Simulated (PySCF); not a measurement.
GeF (charge −1, triplet)

```xyz
2

Ge    0.0000    0.0000   -0.3854
F     0.0000    0.0000    1.4996
```

Theory: PBE0/aug-cc-pVDZ(-PP), non-relativistic Hamiltonian with scalar-relativistic core potentials where named, at a bond length of 1.885 Å in PySCF 2.14.0.

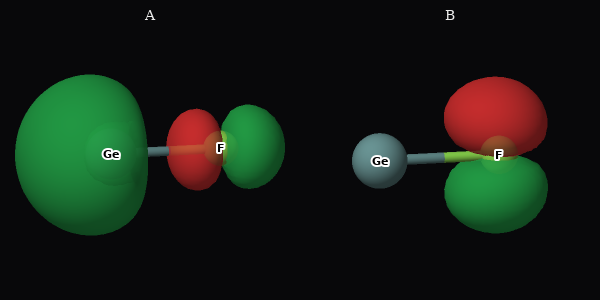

Figure 1. Two frontier β-spin orbitals, each drawn at the value that holds 80 % of its norm (green and red are the two phases), in no order; of a degenerate pair one member is drawn.

Question: Label each orbital by symmetry, say whether it is occupied, and order them by energy.

Answer: Orbital B: π, occupied in this spin, −4.95 eV; mainly on F (95 %).
Orbital A: σ, occupied in this spin, −3.63 eV; shared between the atoms (Ge 65 %, F 35 %).

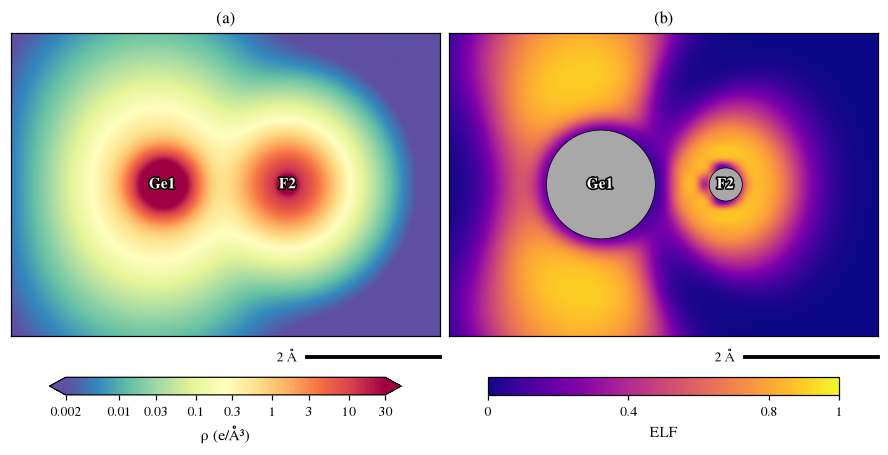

Figure 2. (a) total electron density; (b) ELF on a plane that holds the molecular axis. Grey discs cover the atomic cores in the ELF map.

Question: What do the fields say about this system?

Answer:
- The section cuts through Ge and F sites.
- Ge–F (1.88 Å): the density is about 0.63 e/Å³ at the midpoint; the ELF peaks at about 0.85 in the valence shell of F, 0.6 Å from its nucleus, and is about 0.20 at the midpoint.
- The ELF also peaks beside F2, away from the bonds: non-bonding electrons, paired or unpaired.
